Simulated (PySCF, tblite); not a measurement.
# C6H6BBrO2: geometry, infrared bands and NMR shifts

Wanted: the infrared bands and NMR shifts of C6H6BBrO2 (`CB(Br)c1cc(C=O)co1`), by calculation.

Programs: tblite 0.8.0 and PySCF 2.14.0, with density-fitted response routines of our own. Each step states its level of theory. These are calculated values for one molecule in the gas phase, unless marked as measured. Atoms are numbered from 0 throughout.

## (1) Starting geometry

16 atoms, charge 0, multiplicity 1; geometry from: force field or distance geometry start.

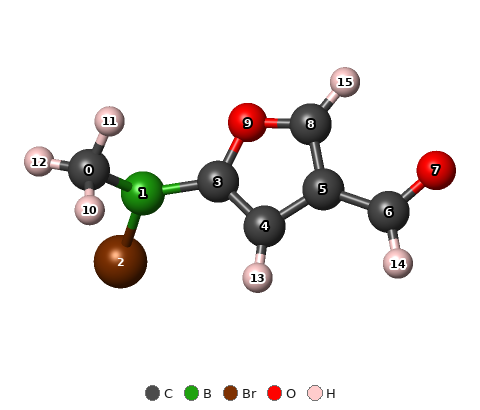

The starting geometry (carbon dark grey, boron green, bromine brown, oxygen red, hydrogen pink), atoms numbered.

## (2) Optimising the geometry with GFN2-xTB

The job: settings as JSON, then the geometry in Å.

```
{"job": {"kind": "relax", "xc": "GFN2-xTB", "basis": "xTB"}, "charge": 0, "multiplicity": 1}
C      2.902000    -0.535000     0.169200
B      1.897100     0.453600    -0.596200
Br     2.446000     2.285400    -1.127200
C      0.380900     0.147600    -0.442600
C     -0.542600     0.712600     0.422900
C     -1.734400     0.067800     0.130100
C     -3.042500     0.282300     0.735300
O     -4.010800    -0.413900     0.344200
C     -1.494900    -0.867400    -0.862300
O     -0.228900    -0.780500    -1.160000
H      2.868500    -0.216500     1.242600
H      2.447600    -1.553700     0.038600
H      3.906100    -0.530100    -0.238100
H     -0.389300     1.481400     1.131100
H     -3.215800     1.023600     1.523300
H     -2.196700    -1.548200    -1.322200
```

On the command line:

```
$ OMP_NUM_THREADS=1 python probes_run.py task.json out
```

The driver reads the jobs from task.json and runs them one after another.

What it wrote:

```text
step      E/eV     max force
  0    -798.15226    3.540
  1    -798.38860    3.986
  2    -798.52748    1.036
  3    -798.59395    0.801
  4    -798.62644    0.564
  5    -798.63754    0.355
  6    -798.65162    0.265
  7    -798.65819    0.267
  8    -798.66730    0.280
  9    -798.67344    0.228
 10    -798.67975    0.272
 11    -798.68570    0.286
 12    -798.69247    0.303
 13    -798.69965    0.240
 14    -798.70623    0.209
 15    -798.71102    0.165
 16    -798.71410    0.118
 17    -798.71649    0.137
 18    -798.71894    0.141
 19    -798.72138    0.113
 20    -798.72345    0.121
 21    -798.72521    0.120
 22    -798.72719    0.138
 23    -798.72991    0.176
 24    -798.73335    0.172
 25    -798.73688    0.164
 26    -798.74057    0.216
 27    -798.74552    0.244
 28    -798.75372    0.294
 29    -798.76649    0.392
 30    -798.78093    0.355
 31    -798.79264    0.215
 32    -798.80196    0.242
 33    -798.80992    0.262
 34    -798.81762    0.444
 35    -798.82976    0.339
 36    -798.84906    0.260
 37    -798.86296    0.295
 38    -798.88108    0.318
 39    -798.89590    0.406
 40    -798.90996    0.377
 41    -798.92217    0.253
 42    -798.92966    0.239
 43    -798.93623    0.248
 44    -798.94018    0.210
 45    -798.94390    0.135
 46    -798.94686    0.167
 47    -798.95063    0.203
 48    -798.95453    0.165
 49    -798.95802    0.172
 50    -798.96084    0.135
 51    -798.96357    0.158
 52    -798.96595    0.175
 53    -798.96795    0.168
 54    -798.97005    0.094
 55    -798.97243    0.087
 56    -798.97424    0.140
 57    -798.97789    0.165
 58    -798.98171    0.153
 59    -798.98564    0.144
 60    -798.98897    0.120
 61    -798.99146    0.117
 62    -798.99353    0.117
 63    -798.99546    0.099
 64    -798.99721    0.088
 65    -798.99852    0.076
 66    -798.99931    0.068
 67    -798.99992    0.064
 68    -799.00043    0.052
 69    -799.00118    0.043
 70    -799.00136    0.037
 71    -799.00151    0.022
 72    -799.00160    0.018
 73    -799.00168    0.019
 74    -799.00174    0.028
 75    -799.00183    0.031
 76    -799.00198    0.031
 77    -799.00217    0.038
 78    -799.00233    0.027
 79    -799.00244    0.027
 80    -799.00252    0.025
 81    -799.00261    0.025
 82    -799.00273    0.032
 83    -799.00284    0.033
 84    -799.00291    0.025
 85    -799.00296    0.012
 86    -799.00299    0.011
 87    -799.00301    0.009
```

The steps of the relaxation: (not every step is listed)

```tsv
step	energy from step 0 (eV)	largest force (eV/Å)
0	0.0000	3.5400
1	-0.2363	3.9859
2	-0.3752	1.0361
3	-0.4417	0.8014
4	-0.4742	0.5644
5	-0.4853	0.3554
6	-0.4994	0.2649
7	-0.5059	0.2669
8	-0.5150	0.2799
15	-0.5588	0.1647
22	-0.5749	0.1380
29	-0.6142	0.3924
36	-0.6968	0.2600
43	-0.7840	0.2481
50	-0.8086	0.1345
57	-0.8256	0.1652
64	-0.8450	0.0879
71	-0.8493	0.0221
78	-0.8501	0.0272
82	-0.8505	0.0318
83	-0.8506	0.0332
84	-0.8507	0.0252
85	-0.8507	0.0121
86	-0.8507	0.0110
87	-0.8508	0.0088
```

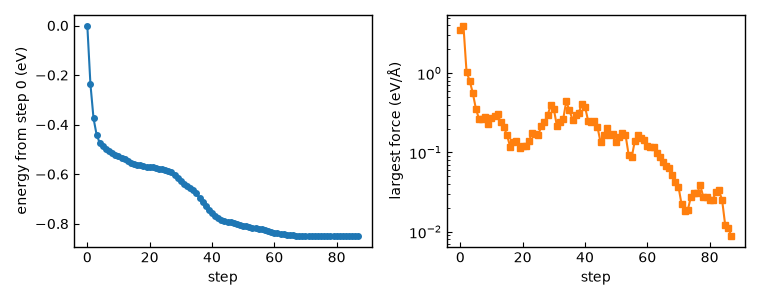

Energy and force, step by step.

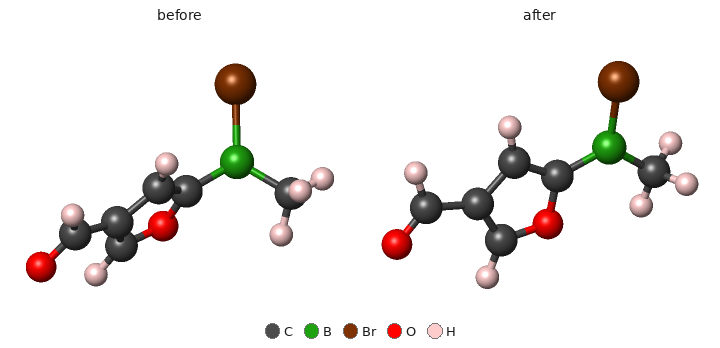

Before and after, at one scale.

Close pairs (by a distance rule), those that changed most:

```tsv
bond	before (Å)	after (Å)	change (Å)
B1–Br2	1.985	1.881	-0.104
C6–O7	1.255	1.204	-0.051
C3–O9	1.322	1.371	+0.049
C0–H11	1.123	1.087	-0.036
C0–B1	1.604	1.571	-0.033
C4–C5	1.386	1.416	+0.029
C0–H10	1.120	1.093	-0.028
B1–C3	1.554	1.535	-0.020
```

The final coordinates are the input of the step that follows.

## (3) Vibrational analysis with GFN2-xTB

The job: settings as JSON, then the geometry in Å.

```
{"job": {"kind": "ir", "xc": "GFN2-xTB", "basis": "xTB"}, "charge": 0, "multiplicity": 1}
C      2.981941    -0.590300    -0.319399
B      1.880317     0.478746     0.016736
Br     2.371910     2.229927     0.495252
C      0.381993     0.147721    -0.000172
C     -0.726607     0.916174     0.291279
C     -1.864439     0.091757     0.118052
C     -3.262233     0.452263     0.308129
O     -4.194521    -0.297169     0.172395
C     -1.362278    -1.134921    -0.271600
O     -0.046433    -1.108577    -0.344751
H      3.508869    -0.886166     0.590757
H      2.575024    -1.496865    -0.761009
H      3.749895    -0.199718    -0.987909
H     -0.723666     1.944629     0.594373
H     -3.407054     1.510733     0.598659
H     -1.870319    -2.049290    -0.512203
```

What it wrote:

```text
mode    cm-1     km/mol
  1      51.1      1.23
  2      63.8      0.21
  3      70.7     11.47
  4      77.2      4.33
  5     148.0      3.21
  6     175.2      1.41
  7     211.9      1.09
  8     251.4      4.65
  9     305.4      4.30
 10     386.4     21.99
 11     405.8      8.11
 12     547.9      0.49
 13     600.1      7.72
 14     640.6      1.61
 15     712.6     15.51
 16     742.3     83.85
 17     804.7     10.77
 18     826.5     74.24
 19     842.8      5.07
 20     903.3     41.37
 21     925.8      0.79
 22     988.9     60.50
 23    1010.4      3.64
 24    1046.8     72.72
 25    1122.4     17.75
 26    1140.3    181.98
 27    1216.1    134.79
 28    1282.9     43.89
 29    1335.4     13.70
 30    1393.6     72.02
 31    1401.8     55.39
 32    1453.7     61.27
 33    1472.1      3.11
 34    1477.3      1.86
 35    1530.8    288.45
 36    1750.4    411.97
 37    2776.1     99.32
 38    2978.2     10.17
 39    3009.5     25.92
 40    3044.9      7.15
 41    3163.7      0.33
 42    3175.9      9.45
```

Which atoms move in the most intense modes:

```tsv
cm⁻¹	km/mol	atoms
742	83.8	C6 33 %, O9 16 %, B1 12 %
826	74.2	H10 36 %, H12 19 %, B1 18 %, C0 17 %
1047	72.7	B1 48 %, C0 17 %, H13 14 %
1140	182.0	H15 28 %, H13 16 %, B1 16 %, O9 13 %
1216	134.8	C3 46 %, B1 19 %, O9 16 %
1531	288.4	C5 39 %, C8 22 %, C4 19 %, C3 12 %
1750	412.0	C6 60 %, O7 38 %
2776	99.3	H14 94 %
```

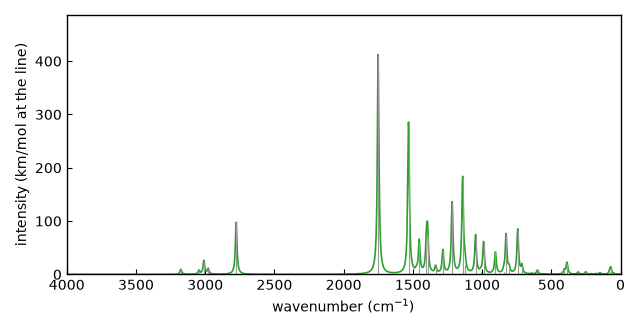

The infrared spectrum from these modes, unscaled. Lines are broadened to a width of 14 cm⁻¹ (Lorentzian).

## (4) Nuclear shieldings: PBE0/pcSseg-1

Settings changed since step 3:

```diff
@@ -1,2 +1,2 @@
-{"job": {"kind": "ir", "xc": "GFN2-xTB", "basis": "xTB"}, "charge": 0, "multiplicity": 1}
+{"job": {"kind": "nmr", "xc": "PBE0", "basis": "pcSseg-1"}, "charge": 0, "multiplicity": 1}
 C      2.981941    -0.590300    -0.319399
```

Level: GIAO PBE0/pcSseg-1 NMR shielding, non-relativistic, gas phase.

What it wrote:

```text
coarse grid: 68784 points
cycle   1  E = -2980.4840875497  dE =  6.983e-01  |g| = 1.100e+00  |ddm| = 4.005e+00
cycle   2  E = -2980.0357725272  dE =  4.483e-01  |g| = 1.761e+00  |ddm| = 3.196e+00
cycle   3  E = -2980.6184736025  dE = -5.827e-01  |g| = 3.964e-01  |ddm| = 2.761e+00
cycle   4  E = -2980.6454236798  dE = -2.695e-02  |g| = 1.136e-01  |ddm| = 3.983e-01
cycle   5  E = -2980.6478897181  dE = -2.466e-03  |g| = 3.892e-02  |ddm| = 1.226e-01
cycle   6  E = -2980.6482185657  dE = -3.288e-04  |g| = 1.354e-02  |ddm| = 4.332e-02
cycle   7  E = -2980.6482582910  dE = -3.973e-05  |g| = 4.859e-03  |ddm| = 1.538e-02
cycle   8  E = -2980.6482625331  dE = -4.242e-06  |g| = 1.441e-03  |ddm| = 4.588e-03
final grid: 146184 points
cycle   9  E = -2980.6482774005  dE =  7.167e-07  |g| = 2.451e-03  |ddm| = 3.991e-03
cycle  10  E = -2980.6482743786  dE =  3.022e-06  |g| = 4.664e-03  |ddm| = 5.784e-03
cycle  11  E = -2980.6482785584  dE = -4.180e-06  |g| = 4.744e-04  |ddm| = 4.006e-03
cycle  12  E = -2980.6482786085  dE = -5.005e-08  |g| = 4.735e-05  |ddm| = 4.468e-04
cycle  13  E = -2980.6482786090  dE = -5.307e-10  |g| = 1.242e-05  |ddm| = 5.192e-05
converged SCF energy = -2980.6482786090

GIAO shielding tensors (ppm)
atom      isotropic    diamagn.    paramagn.     s11        s22        s33       span
  0 C      174.742     251.886     -77.144    152.349    181.534    190.342     37.993
  1 B       37.665     188.708    -151.043    -18.637     29.712    101.920    120.558
  2 Br    2264.654    3125.156    -860.502   1677.920   2384.934   2731.108   1053.188
  3 C       16.776     254.250    -237.474    -59.813     19.741     90.400    150.213
  4 C       47.613     255.468    -207.856    -40.450     24.227    159.062    199.512
  5 C       51.392     267.656    -216.265    -15.121     34.674    134.622    149.743
  6 C       -2.395     240.537    -242.932    -94.448     -7.740     95.002    189.450
  7 O     -331.491     395.366    -726.857   -957.885   -417.008    380.422   1338.307
  8 C       27.193     251.214    -224.021    -48.574     21.129    109.024    157.598
  9 O       11.222     397.483    -386.260   -147.943    -83.611    265.222    413.165
 10 H       30.631      27.871       2.760     26.256     29.005     36.632     10.376
 11 H       29.686      31.630      -1.944     23.988     29.123     35.947     11.959
 12 H       30.483      27.419       3.064     25.506     30.073     35.872     10.366
 13 H       23.416      34.391     -10.976     20.335     21.344     28.568      8.233
 14 H       21.366      26.396      -5.029     18.224     21.651     24.224      6.001
 15 H       23.160      31.405      -8.245     19.668     24.276     25.537      5.869
```

Run time: 84 s. Hardware: 1 thread of AMD EPYC, shared host; peak memory 1.1 GiB.

Shifts follow as δ = σ(reference) − σ, with reference shieldings (ppm) from runs at the same level and on the same kind of geometry: ¹H TMS 31.72, ¹³C TMS 186.9, ¹⁷O H2O 336.1, ¹¹B BF3·OEt2 100.1, ⁷⁹Br HBr 2622. The references are single molecules in the gas phase, so shifts against H2O, NH3, PH3, H3PO4 or CFCl3 are not on the usual liquid scales and can be off by tens of ppm. Atoms listed in one row are averaged.

```tsv
atoms	environment	σ (ppm)	δ (ppm)	δ scaled to CDCl3
C6	aldehyde carbonyl carbon	-2.4	189.3	182.9
C3	substituted aromatic carbon next to the ring oxygen	16.8	170.1	164.2
C8	aromatic CH next to the ring oxygen	27.2	159.7	154.0
C4	aromatic CH	47.6	139.3	134.1
C5	substituted aromatic carbon	51.4	135.5	130.4
C0	methyl carbon bonded to B	174.7	12.2	10.0
H14	hydrogen on an aldehyde carbonyl carbon	21.37	10.35	9.86
H15	hydrogen on an aromatic CH next to the ring oxygen	23.16	8.56	8.17
H13	hydrogen on an aromatic CH	23.42	8.30	7.93
H10, H11, H12	hydrogen on a methyl carbon bonded to B	30.27	1.45	1.47
B1	boron bonded to 2 C, Br	37.7	62.4	–
Br2	bromine bonded to B	2265	357	–
O7	aldehyde oxygen	-331.5	667.6	–
O9	aromatic ring oxygen	11.2	324.9	–
```

The scaled column applies a straight-line fit of computed shieldings to shifts measured in CDCl3, with any fitted terms for Cl, Br or S neighbours (root-mean-square error 0.16 ppm for H, 1.9 ppm for C).

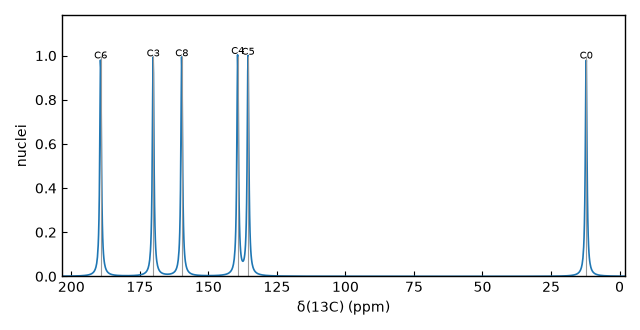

¹³C lines at the computed shifts, without couplings. Lines are broadened to a width of 0.71 ppm (Lorentzian).

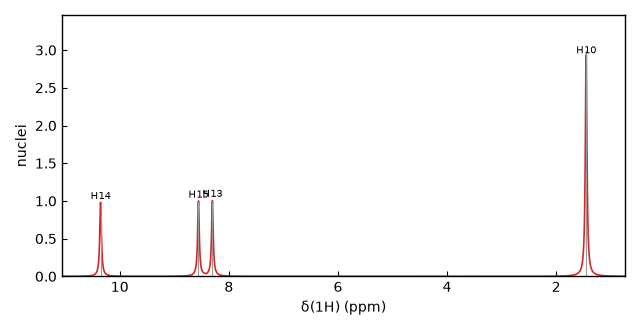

¹H lines at the computed shifts, without couplings. Lines are broadened to a width of 0.04 ppm (Lorentzian).

Charges from the same density, by scheme (e):

```tsv
atoms	Mulliken	IAO	Hirshfeld	ESP fit
C0	-0.51	-0.58	-0.20	-0.45
B1	0.51	0.13	0.14	0.13
Br2	-0.24	-0.02	-0.04	-0.11
C3	0.00	0.02	-0.03	0.36
C4	-0.04	-0.15	-0.06	-0.61
C5	-0.38	-0.13	-0.05	0.19
C6	0.38	0.25	0.12	0.31
O7	-0.36	-0.40	-0.23	-0.44
C8	0.30	0.09	0.06	-0.10
O9	-0.36	-0.20	-0.03	-0.15
```

Mulliken charges:

C0 -0.51; B1 0.51; Br2 -0.24; C3 0.00; C4 -0.04; C5 -0.38; C6 0.38; O7 -0.36; C8 0.30; O9 -0.36; H10 0.15; H11 0.14; H12 0.14; H13 0.08; H14 0.07; H15 0.11

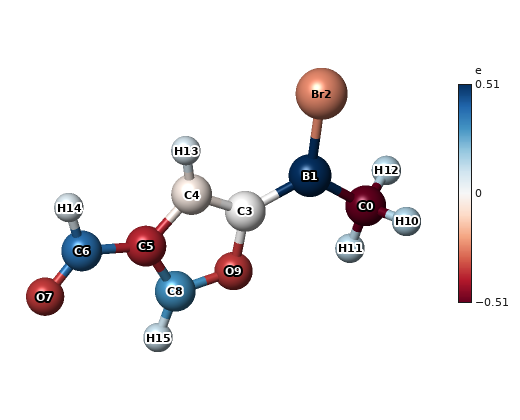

Mulliken charges, as colours on the atoms.

Mayer bond orders: C0–B1 1.07, B1–Br2 1.07, B1–C3 1.03, C3–C4 1.51, C4–C5 1.26, C5–C6 1.01, C6–O7 2.00, C5–C8 1.46, C8–O9 1.18, O9–C3 0.95.

Ring of atoms C3, C4, C5, C8, O9: NICS(0) -9.9, NICS(1) -10.1, NICS(1)zz -23.9 ppm (means of both faces).

## (5) Outcome

```
                                                              quantity                                        value
                             strongest single infrared mode (GFN2-xTB)                        1750 cm⁻¹, 412 km/mol
                                          zero-point energy (GFN2-xTB)                                67.9 kcal/mol
                                ¹³C shifts against TMS (PBE0/pcSseg-1)  189.3, 170.1, 159.7, 139.3, 135.5, 12.2 ppm
¹H shifts against TMS (PBE0/pcSseg-1, means over atoms taken as alike)                  10.35, 8.56, 8.30, 1.45 ppm
                           ¹¹B shifts against BF3·OEt2 (PBE0/pcSseg-1)                                     62.4 ppm
                               ⁷⁹Br shifts against HBr (PBE0/pcSseg-1)                                      357 ppm
                                ¹⁷O shifts against H2O (PBE0/pcSseg-1)                             667.6, 324.9 ppm
```

In words: Over 87 steps the energy fell by 0.851 eV; of the close pairs, B1–Br2 changed most, 1.985 to 1.881 Å. No mode is imaginary among the 42: a minimum at this level. The strongest single mode, at 1750 cm⁻¹, moves mainly C6 and O7. Unscaled tight-binding wavenumbers are off by several per cent, some by more. Its intensities can rank the bands wrongly. C6 (aldehyde carbonyl carbon) lies farthest downfield among carbon, at 189.3 ppm; the double bond to the heteroatom, with no lone-pair donor beside it, deshields it most. The most deshielded hydrogen is H14 (hydrogen on an aldehyde carbonyl carbon), at 10.35 ppm: the formyl region, downfield of aromatic protons. At PBE0/pcSseg-1: The widest tensor belongs to O7: span 1338 ppm, with a paramagnetic part of -727 ppm. NICS(1)zz of -24 ppm above the planar ring from C3 marks a diatropic (aromatic) ring current. Spin-orbit coupling is left out, which matters for shieldings and couplings at and beside the heavy atoms.
